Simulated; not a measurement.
## Molecular dynamics, with input and output: SnH$_{4}$SCl$_{2}$ (part 1 of 5)

- system: SnH$_{4}$SCl$_{2}$
- method: RKS PBE-D4/def2-SVP

It belongs to a series of runs on one base structure; here: dynamics from the highest image of the converged band. Figures and captions count atoms from 1; the log counts them from 0 in places.

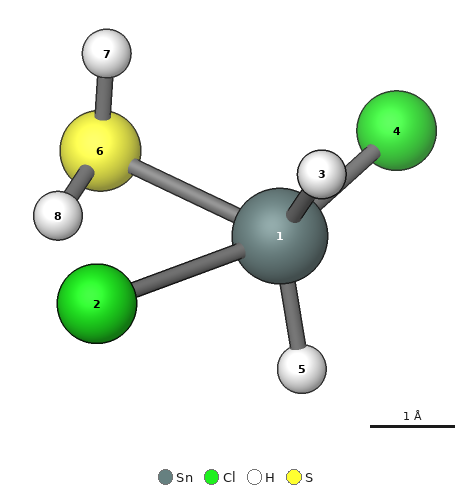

Figure 1. The input geometry (ball-and-stick view, seen at a tilt; atoms are numbered from 1 in the order of the input). Sticks mark near contacts. Bond lengths as drawn: Cl–Sn 2.42 to 2.68 Å, H–S 1.36 to 1.50 Å, H–Sn 1.71 to 1.72 Å and S–Sn 2.68 Å.

Input:
```yaml
crystal:
  periodic: [false, false, false]
  atoms:
    - { symbol: Sn, position_ang: [0.102721, 0.21892, 0.021238] }
    - { symbol: Cl, position_ang: [0.88811, -0.610277, 2.448881] }
    - { symbol: H, position_ang: [1.540515, -0.48837, -0.591974] }
    - { symbol: Cl, position_ang: [-0.359927, 1.710004, -1.828306] }
    - { symbol: H, position_ang: [-1.443502, -0.476639, 0.269144] }
    - { symbol: S, position_ang: [0.352386, 2.370489, 1.606655] }
    - { symbol: H, position_ang: [1.633028, 2.59796, 1.195931] }
    - { symbol: H, position_ang: [0.734169, 1.183714, 2.43223] }
basis:
  gaussian: { orbitals: def2-SVP }
hamiltonian:
  xc: pbe
  dispersion: d4
md:
  timestep: 0.5
  n_steps: 200
  ensemble: nve
  temperature: 100.0
  initial_velocities: maxwell_boltzmann
  seed: 11800
```

Run on 2 threads of Arm Neoverse V2, 24 GiB of memory available, shared host.

Launch command:
```bash
dft run input.yaml --threads 2 --pin off --max-ram 3072MiB --backend cpu --events-out ev --progress --plain --runs-dir out
```

Log:
```
Engine: dft, aarch64-unknown-linux-gnu
Functional definition: PBE
  parameter kappa = 0.804
  parameter beta = 0.06672455060314922
  exchange = pbe_x(kappa = kappa, mu = beta*pi^2/3)
  correlation = pbe_c(beta = beta)
1118 factors; their error is unknown
mean field evaluation 1: about -41750.6005 eV, gradient 2.2e1 eV
mean field evaluation 2: about -41747.9820 eV, gradient 3.7e1 eV
mean field evaluation 4: about -41752.0264 eV, gradient 2.1e0 eV
mean field evaluation 8: about -41752.0409 eV, gradient 6.5e-2 eV
mean field evaluation 16: about -41751.9938 eV, gradient 6.1e-5 eV
mean field -41751.99380272 eV, -1534.3574717319 hartree, gradient 6.1e-5 eV, S^2 0.000000; 0 other end points of the search recorded, 0 dependent functions left out
the calculation of the forces begins
reference -41751.99383965 eV, -1534.3574730891 hartree; 38, 38 occupied and 62, 62 virtual orbitals, 1118 factors
md step     0: t =     0.00 fs  T =   100.0 K  F+E_penalty+E_count = -41752.24997570 eV  E_kin = 0.077556 eV  conserved = -41752.17241970 eV  (25 SCF iters)
these checks for a lower state are left out or cut short: starts, cluster_reference, orbital_swaps, neighbouring_geometries, increment
1118 factors; their error is unknown
mean field -41751.99285763 eV, -1534.3574370006 hartree, gradient 7.3e-5 eV, S^2 0.000000; 0 other end points of the search recorded, 0 dependent functions left out
the calculation of the forces begins
reference -41751.99289456 eV, -1534.3574383578 hartree; 38, 38 occupied and 62, 62 virtual orbitals, 1118 factors
md step     1: t =     0.50 fs  T =    98.7 K  F+E_penalty+E_count = -41752.24891831 eV  E_kin = 0.076510 eV  conserved = -41752.17240879 eV  (26 SCF iters)
[... from here on the SCF iterations and repeated set-up lines of each step are left out, up to the last step ...]
md step     2: t =     1.00 fs  T =    94.8 K  F+E_penalty+E_count = -41752.24592947 eV  E_kin = 0.073555 eV  conserved = -41752.17237398 eV  (26 SCF iters)
md step     3: t =     1.50 fs  T =    89.3 K  F+E_penalty+E_count = -41752.24156256 eV  E_kin = 0.069240 eV  conserved = -41752.17232211 eV  (26 SCF iters)
md step     4: t =     2.00 fs  T =    83.0 K  F+E_penalty+E_count = -41752.23663446 eV  E_kin = 0.064369 eV  conserved = -41752.17226560 eV  (26 SCF iters)
md step     5: t =     2.50 fs  T =    77.1 K  F+E_penalty+E_count = -41752.23203215 eV  E_kin = 0.059813 eV  conserved = -41752.17221878 eV  (26 SCF iters)
md step     6: t =     3.00 fs  T =    72.6 K  F+E_penalty+E_count = -41752.22848764 eV  E_kin = 0.056294 eV  conserved = -41752.17219399 eV  (26 SCF iters)
md step     7: t =     3.50 fs  T =    69.9 K  F+E_penalty+E_count = -41752.22638983 eV  E_kin = 0.054193 eV  conserved = -41752.17219649 eV  (26 SCF iters)
md step     8: t =     4.00 fs  T =    69.0 K  F+E_penalty+E_count = -41752.22570130 eV  E_kin = 0.053478 eV  conserved = -41752.17222339 eV  (26 SCF iters)
md step     9: t =     4.50 fs  T =    69.3 K  F+E_penalty+E_count = -41752.22600472 eV  E_kin = 0.053740 eV  conserved = -41752.17226429 eV  (26 SCF iters)
md step    10: t =     5.00 fs  T =    70.1 K  F+E_penalty+E_count = -41752.22665969 eV  E_kin = 0.054354 eV  conserved = -41752.17230617 eV  (26 SCF iters)
md step    11: t =     5.50 fs  T =    70.5 K  F+E_penalty+E_count = -41752.22700531 eV  E_kin = 0.054668 eV  conserved = -41752.17233716 eV  (26 SCF iters)
md step    12: t =     6.00 fs  T =    69.9 K  F+E_penalty+E_count = -41752.22654226 eV  E_kin = 0.054191 eV  conserved = -41752.17235093 eV  (26 SCF iters)
md step    13: t =     6.50 fs  T =    67.9 K  F+E_penalty+E_count = -41752.22504011 eV  E_kin = 0.052694 eV  conserved = -41752.17234632 eV  (26 SCF iters)
md step    14: t =     7.00 fs  T =    64.8 K  F+E_penalty+E_count = -41752.22255825 eV  E_kin = 0.050231 eV  conserved = -41752.17232697 eV  (26 SCF iters)
md step    15: t =     7.50 fs  T =    60.7 K  F+E_penalty+E_count = -41752.21939174 eV  E_kin = 0.047092 eV  conserved = -41752.17229932 eV  (26 SCF iters)
md step    16: t =     8.00 fs  T =    56.3 K  F+E_penalty+E_count = -41752.21597233 eV  E_kin = 0.043702 eV  conserved = -41752.17227041 eV  (26 SCF iters)
md step    17: t =     8.50 fs  T =    52.2 K  F+E_penalty+E_count = -41752.21275689 eV  E_kin = 0.040510 eV  conserved = -41752.17224650 eV  (26 SCF iters)
md step    18: t =     9.00 fs  T =    48.9 K  F+E_penalty+E_count = -41752.21012704 eV  E_kin = 0.037895 eV  conserved = -41752.17223209 eV  (26 SCF iters)
md step    19: t =     9.50 fs  T =    46.5 K  F+E_penalty+E_count = -41752.20831565 eV  E_kin = 0.036086 eV  conserved = -41752.17222959 eV  (26 SCF iters)
md step    20: t =    10.00 fs  T =    45.3 K  F+E_penalty+E_count = -41752.20736692 eV  E_kin = 0.035128 eV  conserved = -41752.17223924 eV  (26 SCF iters)
md step    21: t =    10.50 fs  T =    45.0 K  F+E_penalty+E_count = -41752.20713197 eV  E_kin = 0.034873 eV  conserved = -41752.17225921 eV  (26 SCF iters)
md step    22: t =    11.00 fs  T =    45.1 K  F+E_penalty+E_count = -41752.20729927 eV  E_kin = 0.035014 eV  conserved = -41752.17228561 eV  (26 SCF iters)
md step    23: t =    11.50 fs  T =    45.3 K  F+E_penalty+E_count = -41752.20745751 eV  E_kin = 0.035145 eV  conserved = -41752.17231291 eV  (25 SCF iters)
md step    24: t =    12.00 fs  T =    44.9 K  F+E_penalty+E_count = -41752.20718536 eV  E_kin = 0.034851 eV  conserved = -41752.17233447 eV  (26 SCF iters)
md step    25: t =    12.50 fs  T =    43.6 K  F+E_penalty+E_count = -41752.20615744 eV  E_kin = 0.033814 eV  conserved = -41752.17234368 eV  (26 SCF iters)
md step    26: t =    13.00 fs  T =    41.1 K  F+E_penalty+E_count = -41752.20424755 eV  E_kin = 0.031912 eV  conserved = -41752.17233572 eV  (26 SCF iters)
md step    27: t =    13.50 fs  T =    37.8 K  F+E_penalty+E_count = -41752.20160185 eV  E_kin = 0.029292 eV  conserved = -41752.17230949 eV  (26 SCF iters)
md step    28: t =    14.00 fs  T =    34.0 K  F+E_penalty+E_count = -41752.19865162 eV  E_kin = 0.026382 eV  conserved = -41752.17226923 eV  (26 SCF iters)
md step    29: t =    14.50 fs  T =    30.7 K  F+E_penalty+E_count = -41752.19604283 eV  E_kin = 0.023818 eV  conserved = -41752.17222478 eV  (27 SCF iters)
md step    30: t =    15.00 fs  T =    28.7 K  F+E_penalty+E_count = -41752.19448204 eV  E_kin = 0.022293 eV  conserved = -41752.17218870 eV  (23 SCF iters)
md step    31: t =    15.50 fs  T =    28.8 K  F+E_penalty+E_count = -41752.19453529 eV  E_kin = 0.022362 eV  conserved = -41752.17217345 eV  (22 SCF iters)
md step    32: t =    16.00 fs  T =    31.3 K  F+E_penalty+E_count = -41752.19643915 eV  E_kin = 0.024253 eV  conserved = -41752.17218575 eV  (22 SCF iters)
md step    33: t =    16.50 fs  T =    35.8 K  F+E_penalty+E_count = -41752.19999786 eV  E_kin = 0.027774 eV  conserved = -41752.17222390 eV  (26 SCF iters)
md step    34: t =    17.00 fs  T =    41.7 K  F+E_penalty+E_count = -41752.20460950 eV  E_kin = 0.032331 eV  conserved = -41752.17227815 eV  (26 SCF iters)
md step    35: t =    17.50 fs  T =    47.8 K  F+E_penalty+E_count = -41752.20941711 eV  E_kin = 0.037083 eV  conserved = -41752.17233372 eV  (25 SCF iters)
md step    36: t =    18.00 fs  T =    53.1 K  F+E_penalty+E_count = -41752.21353374 eV  E_kin = 0.041157 eV  conserved = -41752.17237691 eV  (26 SCF iters)
md step    37: t =    18.50 fs  T =    56.6 K  F+E_penalty+E_count = -41752.21626225 eV  E_kin = 0.043864 eV  conserved = -41752.17239790 eV  (26 SCF iters)
md step    38: t =    19.00 fs  T =    57.8 K  F+E_penalty+E_count = -41752.21724931 eV  E_kin = 0.044856 eV  conserved = -41752.17239364 eV  (26 SCF iters)
md step    39: t =    19.50 fs  T =    57.0 K  F+E_penalty+E_count = -41752.21653789 eV  E_kin = 0.044171 eV  conserved = -41752.17236718 eV  (26 SCF iters)
md step    40: t =    20.00 fs  T =    54.4 K  F+E_penalty+E_count = -41752.21452345 eV  E_kin = 0.042197 eV  conserved = -41752.17232596 eV  (26 SCF iters)
md step    41: t =    20.50 fs  T =    51.0 K  F+E_penalty+E_count = -41752.21184099 eV  E_kin = 0.039562 eV  conserved = -41752.17227906 eV  (26 SCF iters)
md step    42: t =    21.00 fs  T =    47.7 K  F+E_penalty+E_count = -41752.20922087 eV  E_kin = 0.036985 eV  conserved = -41752.17223571 eV  (26 SCF iters)
md step    43: t =    21.50 fs  T =    45.3 K  F+E_penalty+E_count = -41752.20734407 eV  E_kin = 0.035141 eV  conserved = -41752.17220321 eV  (26 SCF iters)
md step    44: t =    22.00 fs  T =    44.5 K  F+E_penalty+E_count = -41752.20672265 eV  E_kin = 0.034536 eV  conserved = -41752.17218680 eV  (26 SCF iters)
md step    45: t =    22.50 fs  T =    45.7 K  F+E_penalty+E_count = -41752.20761650 eV  E_kin = 0.035428 eV  conserved = -41752.17218881 eV  (26 SCF iters)
md step    46: t =    23.00 fs  T =    48.7 K  F+E_penalty+E_count = -41752.20999472 eV  E_kin = 0.037786 eV  conserved = -41752.17220854 eV  (26 SCF iters)
md step    47: t =    23.50 fs  T =    53.3 K  F+E_penalty+E_count = -41752.21354417 eV  E_kin = 0.041301 eV  conserved = -41752.17224299 eV  (26 SCF iters)
md step    48: t =    24.00 fs  T =    58.6 K  F+E_penalty+E_count = -41752.21772166 eV  E_kin = 0.045436 eV  conserved = -41752.17228599 eV  (26 SCF iters)
md step    49: t =    24.50 fs  T =    63.9 K  F+E_penalty+E_count = -41752.22185024 eV  E_kin = 0.049520 eV  conserved = -41752.17232976 eV  (26 SCF iters)
md step    50: t =    25.00 fs  T =    68.2 K  F+E_penalty+E_count = -41752.22524558 eV  E_kin = 0.052880 eV  conserved = -41752.17236520 eV  (26 SCF iters)
md step    51: t =    25.50 fs  T =    70.9 K  F+E_penalty+E_count = -41752.22735811 eV  E_kin = 0.054974 eV  conserved = -41752.17238437 eV  (26 SCF iters)
md step    52: t =    26.00 fs  T =    71.6 K  F+E_penalty+E_count = -41752.22790031 eV  E_kin = 0.055519 eV  conserved = -41752.17238179 eV  (26 SCF iters)
md step    53: t =    26.50 fs  T =    70.4 K  F+E_penalty+E_count = -41752.22692780 eV  E_kin = 0.054571 eV  conserved = -41752.17235721 eV  (26 SCF iters)
md step    54: t =    27.00 fs  T =    67.7 K  F+E_penalty+E_count = -41752.22483974 eV  E_kin = 0.052523 eV  conserved = -41752.17231667 eV  (25 SCF iters)
md step    55: t =    27.50 fs  T =    64.5 K  F+E_penalty+E_count = -41752.22228290 eV  E_kin = 0.050012 eV  conserved = -41752.17227115 eV  (26 SCF iters)
md step    56: t =    28.00 fs  T =    61.6 K  F+E_penalty+E_count = -41752.21997577 eV  E_kin = 0.047742 eV  conserved = -41752.17223409 eV  (26 SCF iters)
md step    57: t =    28.50 fs  T =    59.7 K  F+E_penalty+E_count = -41752.21849990 eV  E_kin = 0.046283 eV  conserved = -41752.17221671 eV  (25 SCF iters)
md step    58: t =    29.00 fs  T =    59.2 K  F+E_penalty+E_count = -41752.21812932 eV  E_kin = 0.045906 eV  conserved = -41752.17222360 eV  (26 SCF iters)
md step    59: t =    29.50 fs  T =    60.0 K  F+E_penalty+E_count = -41752.21876058 eV  E_kin = 0.046509 eV  conserved = -41752.17225114 eV  (26 SCF iters)
md step    60: t =    30.00 fs  T =    61.5 K  F+E_penalty+E_count = -41752.21996739 eV  E_kin = 0.047678 eV  conserved = -41752.17228909 eV  (26 SCF iters)
md step    61: t =    30.50 fs  T =    63.0 K  F+E_penalty+E_count = -41752.22115560 eV  E_kin = 0.048830 eV  conserved = -41752.17232551 eV  (26 SCF iters)
md step    62: t =    31.00 fs  T =    63.7 K  F+E_penalty+E_count = -41752.22175380 eV  E_kin = 0.049404 eV  conserved = -41752.17234954 eV  (25 SCF iters)
md step    63: t =    31.50 fs  T =    63.2 K  F+E_penalty+E_count = -41752.22137804 eV  E_kin = 0.049022 eV  conserved = -41752.17235569 eV  (26 SCF iters)
md step    64: t =    32.00 fs  T =    61.3 K  F+E_penalty+E_count = -41752.21992048 eV  E_kin = 0.047576 eV  conserved = -41752.17234410 eV  (26 SCF iters)
md step    65: t =    32.50 fs  T =    58.3 K  F+E_penalty+E_count = -41752.21755237 eV  E_kin = 0.045233 eV  conserved = -41752.17231918 eV  (26 SCF iters)
md step    66: t =    33.00 fs  T =    54.6 K  F+E_penalty+E_count = -41752.21465810 eV  E_kin = 0.042370 eV  conserved = -41752.17228769 eV  (25 SCF iters)
md step    67: t =    33.50 fs  T =    50.9 K  F+E_penalty+E_count = -41752.21173011 eV  E_kin = 0.039473 eV  conserved = -41752.17225676 eV  (26 SCF iters)
md step    68: t =    34.00 fs  T =    47.7 K  F+E_penalty+E_count = -41752.20925547 eV  E_kin = 0.037023 eV  conserved = -41752.17223238 eV  (26 SCF iters)
md step    69: t =    34.50 fs  T =    45.6 K  F+E_penalty+E_count = -41752.20761739 eV  E_kin = 0.035398 eV  conserved = -41752.17221907 eV  (26 SCF iters)
md step    70: t =    35.00 fs  T =    44.9 K  F+E_penalty+E_count = -41752.20702396 eV  E_kin = 0.034805 eV  conserved = -41752.17221924 eV  (26 SCF iters)
md step    71: t =    35.50 fs  T =    45.4 K  F+E_penalty+E_count = -41752.20747086 eV  E_kin = 0.035238 eV  conserved = -41752.17223276 eV  (26 SCF iters)
md step    72: t =    36.00 fs  T =    47.0 K  F+E_penalty+E_count = -41752.20874100 eV  E_kin = 0.036483 eV  conserved = -41752.17225753 eV  (26 SCF iters)
md step    73: t =    36.50 fs  T =    49.2 K  F+E_penalty+E_count = -41752.21043921 eV  E_kin = 0.038150 eV  conserved = -41752.17228934 eV  (25 SCF iters)
md step    74: t =    37.00 fs  T =    51.2 K  F+E_penalty+E_count = -41752.21206118 eV  E_kin = 0.039739 eV  conserved = -41752.17232216 eV  (26 SCF iters)
md step    75: t =    37.50 fs  T =    52.5 K  F+E_penalty+E_count = -41752.21309143 eV  E_kin = 0.040743 eV  conserved = -41752.17234875 eV  (26 SCF iters)
md step    76: t =    38.00 fs  T =    52.6 K  F+E_penalty+E_count = -41752.21311881 eV  E_kin = 0.040757 eV  conserved = -41752.17236191 eV  (26 SCF iters)
md step    77: t =    38.50 fs  T =    51.1 K  F+E_penalty+E_count = -41752.21194957 eV  E_kin = 0.039593 eV  conserved = -41752.17235625 eV  (26 SCF iters)
md step    78: t =    39.00 fs  T =    48.2 K  F+E_penalty+E_count = -41752.20968901 eV  E_kin = 0.037359 eV  conserved = -41752.17233033 eV  (26 SCF iters)
md step    79: t =    39.50 fs  T =    44.4 K  F+E_penalty+E_count = -41752.20675973 eV  E_kin = 0.034471 eV  conserved = -41752.17228829 eV  (26 SCF iters)
md step    80: t =    40.00 fs  T =    40.7 K  F+E_penalty+E_count = -41752.20383291 eV  E_kin = 0.031593 eV  conserved = -41752.17224013 eV  (26 SCF iters)
md step    81: t =    40.50 fs  T =    38.0 K  F+E_penalty+E_count = -41752.20167161 eV  E_kin = 0.029473 eV  conserved = -41752.17219886 eV  (22 SCF iters)
md step    82: t =    41.00 fs  T =    37.1 K  F+E_penalty+E_count = -41752.20092295 eV  E_kin = 0.028745 eV  conserved = -41752.17217760 eV  (26 SCF iters)
md step    83: t =    41.50 fs  T =    38.3 K  F+E_penalty+E_count = -41752.20191886 eV  E_kin = 0.029735 eV  conserved = -41752.17218415 eV  (22 SCF iters)
md step    84: t =    42.00 fs  T =    41.7 K  F+E_penalty+E_count = -41752.20455843 eV  E_kin = 0.032341 eV  conserved = -41752.17221742 eV  (22 SCF iters)
md step    85: t =    42.50 fs  T =    46.5 K  F+E_penalty+E_count = -41752.20831962 eV  E_kin = 0.036051 eV  conserved = -41752.17226877 eV  (26 SCF iters)
md step    86: t =    43.00 fs  T =    51.7 K  F+E_penalty+E_count = -41752.21239474 eV  E_kin = 0.040071 eV  conserved = -41752.17232408 eV  (26 SCF iters)
md step    87: t =    43.50 fs  T =    56.1 K  F+E_penalty+E_count = -41752.21590550 eV  E_kin = 0.043536 eV  conserved = -41752.17236990 eV  (26 SCF iters)
md step    88: t =    44.00 fs  T =    59.0 K  F+E_penalty+E_count = -41752.21811989 eV  E_kin = 0.045724 eV  conserved = -41752.17239588 eV  (26 SCF iters)
md step    89: t =    44.50 fs  T =    59.6 K  F+E_penalty+E_count = -41752.21861310 eV  E_kin = 0.046215 eV  conserved = -41752.17239801 eV  (26 SCF iters)
md step    90: t =    45.00 fs  T =    58.0 K  F+E_penalty+E_count = -41752.21733484 eV  E_kin = 0.044957 eV  conserved = -41752.17237827 eV  (26 SCF iters)
md step    91: t =    45.50 fs  T =    54.5 K  F+E_penalty+E_count = -41752.21458427 eV  E_kin = 0.042242 eV  conserved = -41752.17234236 eV  (26 SCF iters)
md step    92: t =    46.00 fs  T =    49.8 K  F+E_penalty+E_count = -41752.21091869 eV  E_kin = 0.038620 eV  conserved = -41752.17229862 eV  (26 SCF iters)
md step    93: t =    46.50 fs  T =    44.8 K  F+E_penalty+E_count = -41752.20702469 eV  E_kin = 0.034769 eV  conserved = -41752.17225548 eV  (26 SCF iters)
md step    94: t =    47.00 fs  T =    40.4 K  F+E_penalty+E_count = -41752.20358411 eV  E_kin = 0.031364 eV  conserved = -41752.17222023 eV  (26 SCF iters)
md step    95: t =    47.50 fs  T =    37.3 K  F+E_penalty+E_count = -41752.20115578 eV  E_kin = 0.028957 eV  conserved = -41752.17219837 eV  (26 SCF iters)
md step    96: t =    48.00 fs  T =    36.0 K  F+E_penalty+E_count = -41752.20008671 eV  E_kin = 0.027894 eV  conserved = -41752.17219307 eV  (23 SCF iters)
md step    97: t =    48.50 fs  T =    36.4 K  F+E_penalty+E_count = -41752.20046138 eV  E_kin = 0.028257 eV  conserved = -41752.17220479 eV  (23 SCF iters)
md step    98: t =    49.00 fs  T =    38.5 K  F+E_penalty+E_count = -41752.20209400 eV  E_kin = 0.029863 eV  conserved = -41752.17223133 eV  (25 SCF iters)
md step    99: t =    49.50 fs  T =    41.6 K  F+E_penalty+E_count = -41752.20456568 eV  E_kin = 0.032298 eV  conserved = -41752.17226771 eV  (26 SCF iters)
md step   100: t =    50.00 fs  T =    45.1 K  F+E_penalty+E_count = -41752.20730528 eV  E_kin = 0.034999 eV  conserved = -41752.17230667 eV  (26 SCF iters)
md step   101: t =    50.50 fs  T =    48.2 K  F+E_penalty+E_count = -41752.20970634 eV  E_kin = 0.037366 eV  conserved = -41752.17233990 eV  (26 SCF iters)
md step   102: t =    51.00 fs  T =    50.2 K  F+E_penalty+E_count = -41752.21126132 eV  E_kin = 0.038903 eV  conserved = -41752.17235871 eV  (26 SCF iters)
md step   103: t =    51.50 fs  T =    50.7 K  F+E_penalty+E_count = -41752.21168950 eV  E_kin = 0.039332 eV  conserved = -41752.17235768 eV  (26 SCF iters)
md step   104: t =    52.00 fs  T =    49.9 K  F+E_penalty+E_count = -41752.21101934 eV  E_kin = 0.038683 eV  conserved = -41752.17233658 eV  (26 SCF iters)
md step   105: t =    52.50 fs  T =    48.1 K  F+E_penalty+E_count = -41752.20959279 eV  E_kin = 0.037292 eV  conserved = -41752.17230049 eV  (26 SCF iters)
md step   106: t =    53.00 fs  T =    46.1 K  F+E_penalty+E_count = -41752.20797847 eV  E_kin = 0.035718 eV  conserved = -41752.17226080 eV  (26 SCF iters)
md step   107: t =    53.50 fs  T =    44.6 K  F+E_penalty+E_count = -41752.20680082 eV  E_kin = 0.034571 eV  conserved = -41752.17222991 eV  (26 SCF iters)
md step   108: t =    54.00 fs  T =    44.3 K  F+E_penalty+E_count = -41752.20654177 eV  E_kin = 0.034323 eV  conserved = -41752.17221856 eV  (25 SCF iters)
md step   109: t =    54.50 fs  T =    45.3 K  F+E_penalty+E_count = -41752.20737831 eV  E_kin = 0.035148 eV  conserved = -41752.17223052 eV  (26 SCF iters)
md step   110: t =    55.00 fs  T =    47.5 K  F+E_penalty+E_count = -41752.20912262 eV  E_kin = 0.036861 eV  conserved = -41752.17226166 eV  (26 SCF iters)
md step   111: t =    55.50 fs  T =    50.3 K  F+E_penalty+E_count = -41752.21128659 eV  E_kin = 0.038985 eV  conserved = -41752.17230153 eV  (26 SCF iters)
md step   112: t =    56.00 fs  T =    52.7 K  F+E_penalty+E_count = -41752.21324506 eV  E_kin = 0.040908 eV  conserved = -41752.17233723 eV  (26 SCF iters)
```
